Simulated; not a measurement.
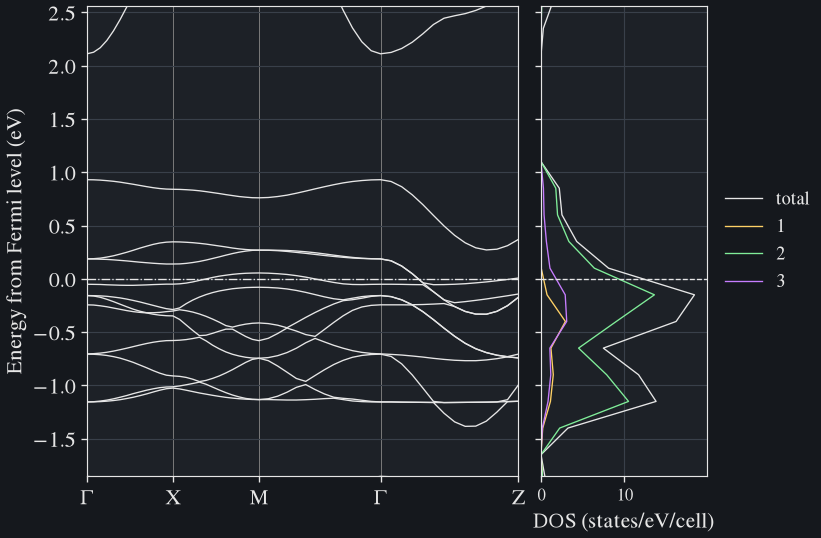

Band structure and density of states. Energies are counted from the Fermi level. The partial curves are projected on Löwdin-orthogonalised atomic shells.

Calculation on CsAgN, space group I-4m2, 12 atoms in the cell, a structure borrowed from another compound.

Level of theory: DFT with r2SCAN, PAW plane waves, no spin polarisation, 7×5×5 k mesh, 500 eV cutoff, Fermi-Dirac smearing of 0.013 eV.

### The numbered curves are projections. Which is which? The candidates: Ag 4d, Ag 5s, N 2p.

1 is Ag 5s; 2 is N 2p; 3 is Ag 4d.

### Metal, semiconductor or insulator?

A metal: bands cross the Fermi level along this path.

The structure was built from a prototype or by substitution, so it need not be a known phase. The atoms aren't at rest in this cell (largest force 1.1 eV/Å), so the relaxed material can differ.

Cost: the run behind this (12 atoms in its input) took 8.3 min (wall time) on one thread (processor not recorded). The program was a development build.
